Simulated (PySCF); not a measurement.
# C₂H₆GaN: NMR shielding calculation

C₂H₆GaN, SMILES [GaH2][N]1CC1, computed with GIAO PBE0/pcSseg-1 NMR shielding, non-relativistic, IEF-PCM chloroform (PySCF 2.14.0).

The geometry comes from this level: GFN2-xTB, coordinate held. Figures and captions count atoms from 1; the log counts them from 0 in places.

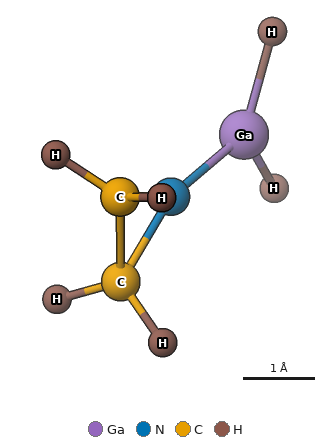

Figure 1. The input geometry (ball-and-stick view, seen at a tilt). Sticks mark near contacts. Bond lengths as drawn: C–C 1.48 Å, C–H 1.09 Å, C–N 1.44 Å, Ga–H 1.54 Å and Ga–N 1.79 Å.

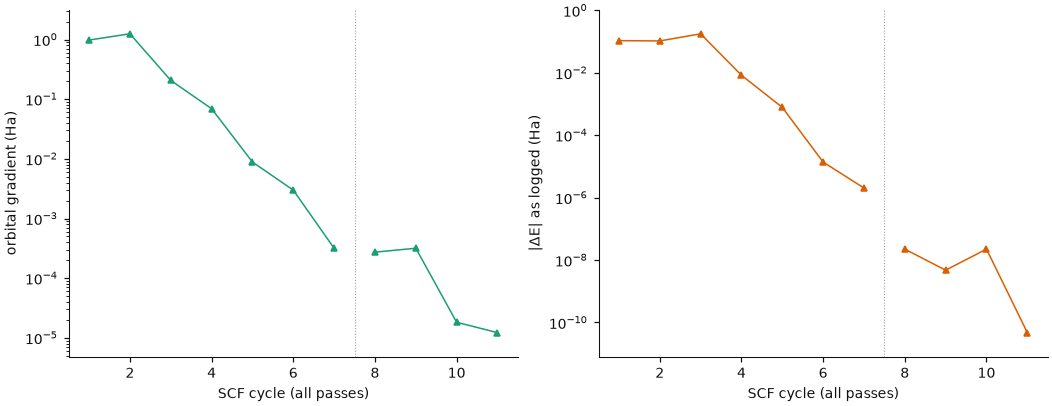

Figure 2. Convergence of the self-consistent field: orbital gradient and size of the energy change against the SCF cycle. The dotted line marks the change from a coarse to the final integration grid. The first 7 cycles use a coarse grid, the final grid takes over at cycle 8, and the field converges after 11 cycles in all.

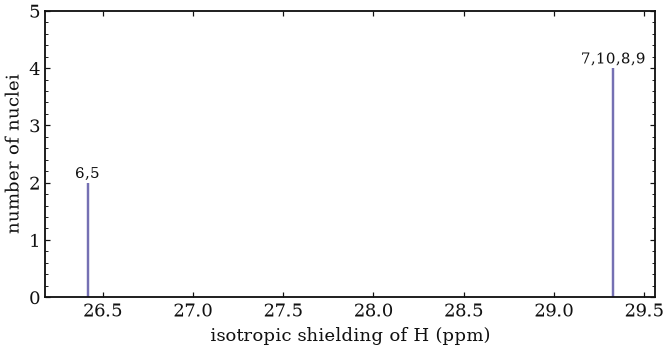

Figure 3. Isotropic shieldings of the hydrogen nuclei in this fixed geometry, labelled by atom number; shielding grows to the right, so chemical shift grows to the left. The least shielded is H6 (26.4 ppm), the most shielded H9 (29.3 ppm).

These pictures come from the run below.

## Input
```
{"job": {"kind": "nmr", "xc": "PBE0", "basis": "pcSseg-1", "solvent": "chloroform", "every": 1, "pop": false}, "charge": 0, "multiplicity": 1}
Ga     1.865001    -0.552733     0.428963
N      0.165078    -0.050202     0.162770
C     -1.212413    -0.404879    -0.074083
C     -0.804167     1.009433     0.031915
H      2.168560    -2.066835     0.441358
H      2.918467     0.558635     0.632925
H     -1.763809    -0.855573     0.745314
H     -1.466201    -0.804271    -1.050945
H     -1.064264     1.564412     0.927750
H     -0.772080     1.613096    -0.869981
```

The first line tells a small driver script what to run in PySCF; the rest is the geometry in Å.

Launched with:
```bash
OMP_NUM_THREADS=1 python <driver script> task.json out
```

## Log
```
coarse grid: 37728 points
cycle   1  E = -2058.6658761490  dE = -1.070e-01  |g| = 9.794e-01  |ddm| = 2.934e+00
cycle   2  E = -2058.5612663520  dE =  1.046e-01  |g| = 1.246e+00  |ddm| = 1.047e+00
cycle   3  E = -2058.7383298533  dE = -1.771e-01  |g| = 2.062e-01  |ddm| = 7.563e-01
cycle   4  E = -2058.7466564692  dE = -8.327e-03  |g| = 6.916e-02  |ddm| = 1.645e-01
cycle   5  E = -2058.7474336860  dE = -7.772e-04  |g| = 8.841e-03  |ddm| = 4.752e-02
cycle   6  E = -2058.7474474472  dE = -1.376e-05  |g| = 2.988e-03  |ddm| = 7.413e-03
cycle   7  E = -2058.7474494804  dE = -2.033e-06  |g| = 3.167e-04  |ddm| = 2.211e-03
final grid: 78936 points
cycle   8  E = -2058.7474636062  dE = -2.237e-08  |g| = 2.730e-04  |ddm| = 9.280e-04
cycle   9  E = -2058.7474636015  dE =  4.739e-09  |g| = 3.176e-04  |ddm| = 3.898e-04
cycle  10  E = -2058.7474636240  dE = -2.246e-08  |g| = 1.825e-05  |ddm| = 1.958e-04
cycle  11  E = -2058.7474636240  dE = -4.729e-11  |g| = 1.222e-05  |ddm| = 2.275e-05
converged SCF energy = -2058.7474636240

GIAO shielding tensors (ppm)
atom      isotropic    diamagn.    paramagn.     s11        s22        s33       span
  0 Ga    1346.508    2639.758   -1293.251   1296.257   1315.077   1428.190    131.933
  1 N      184.096     326.501    -142.405    113.458    136.018    302.810    189.352
  2 C      161.713     249.638     -87.925    114.703    167.035    203.403     88.700
  3 C      161.775     249.685     -87.911    114.753    167.086    203.485     88.731
  4 H       26.421      28.679      -2.258     20.731     21.136     37.397     16.665
  5 H       26.412      28.658      -2.247     20.729     21.138     37.368     16.640
  6 H       29.322      29.356      -0.034     23.323     26.236     38.408     15.085
  7 H       29.333      29.646      -0.313     23.320     26.244     38.437     15.117
  8 H       29.334      29.365      -0.032     23.317     26.252     38.431     15.114
  9 H       29.331      29.635      -0.304     23.339     26.227     38.427     15.088
```

## Key numbers

| quantity | value |
| --- | --- |
| outcome | converged |
| total energy | −2058.747464 hartree |
| HOMO | −6.65 eV |
| LUMO | −0.64 eV |
| dipole moment | 1.48 D |
| isotropic shielding, Ga | 1346.5 ppm |
| isotropic shielding, N | 184.1 ppm |
| isotropic shielding, C | 161.7 to 161.8 ppm |
| isotropic shielding, H | 26.4 to 29.3 ppm |
| hardware | 1 CPU thread, shared host |
| wall time | 3.9 s |
| peak memory | 0.68 GiB |

## Notes

Spin–orbit coupling is left out, which matters for the heavy atoms.

Hardware: one thread of AMD EPYC 9R45. The machine was shared with other jobs.
